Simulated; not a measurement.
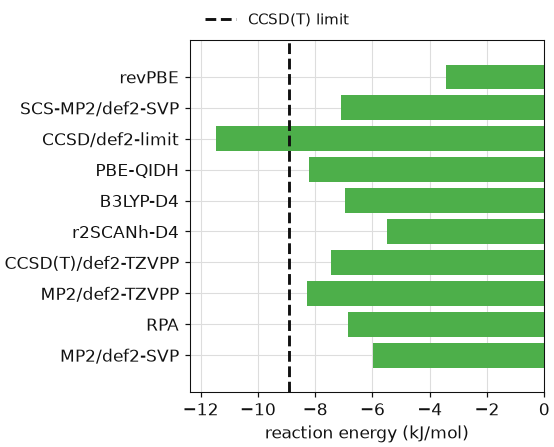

Electronic reaction energy of BSiH₃SeO ([SeH][SiH]1BO1) + CH₇NOSi (N[SiH2]CO) → BSiNH₄O (N[SiH]1BO1) + CH₆OSeSi (OC[SiH2][SeH]) (SMILES in brackets) at several levels (functionals in def2-TZVPP unless a basis is named), isolated molecules at PBE0-D4 triple-zeta geometries, minima by their frequencies, no zero-point or thermal terms. The line is frozen-core CCSD(T) at the basis limit (MP2 extrapolated from triple and quadruple zeta, plus CCSD(T) less MP2 in a smaller set). PBE-QIDH and RPA hold a correlation term that converges slowly with the basis, so part of the distance to the limit is basis error. No dispersion term is added to revPBE and PBE-QIDH. The distance of SCS-MP2/def2-SVP, CCSD(T)/def2-TZVPP, MP2/def2-TZVPP and MP2/def2-SVP to the limit includes basis error.

What do zero-point energy and temperature add?

Zero-point change −1.9 kJ/mol; at 298.15 K and 1 bar the CCSD(T) limit plus thermal terms gives an enthalpy of reaction of −9.7 and a free energy of −12.6 kJ/mol (harmonic PBE0-D4 modes, ideal gas).

Which level comes closest to the line (CCSD(T) limit), and which misses most?

Closest MP2/def2-TZVPP (−8.3 kJ/mol), against −8.9 kJ/mol; farthest revPBE (−3.4 kJ/mol).

Known limits of this run: no scalar relativity up to krypton; outer-core shells are correlated without core-valence functions, which makes the correlated values less sure; one conformer of each flexible molecule.
